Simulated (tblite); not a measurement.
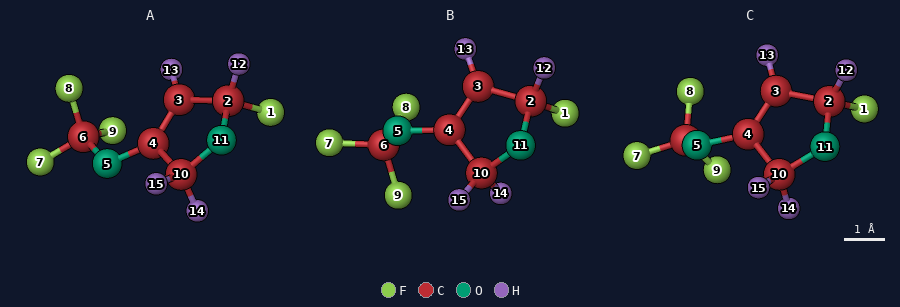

3 geometries from one relaxation of C$_{5}$H$_{4}$F$_{4}$O$_{2}$, in shuffled order. A ball-and-stick model, seen at a tilt.

Method: GFN2-xTB geometry optimisation, gas phase (tblite 0.8.0). 

Put them in the order of the run, from the start to the converged end.

B, C, A. They are steps 0, 69, 114, at +23.8 kcal/mol, +2.31 kcal/mol relative to the last. The energy falls by 23.8 kcal/mol in 114 geometry steps. F9 moves most after the best rigid fit: 1.84 Å. By element the largest moves are F 1.84 Å, O 0.93 Å, H 0.90 Å, C 0.51 Å. Some distances before and after: O5–C6 1.427 → 1.331 Å, C6–F7 1.395 → 1.323 Å, C6–F8 1.391 → 1.341 Å, C6–F9 1.377 → 1.338 Å. Among the angles between lasting bonds that change: O5–C4–C10 128.9° → 117.6°, C3–C4–O5 120.6° → 131.8°, C3–C2–H12 107.0° → 116.4°. Among other motions, torsion angles change about C4–O5 by about 90°. The run took 0.79 s on 1 thread of Arm Neoverse V1, on a shared host.
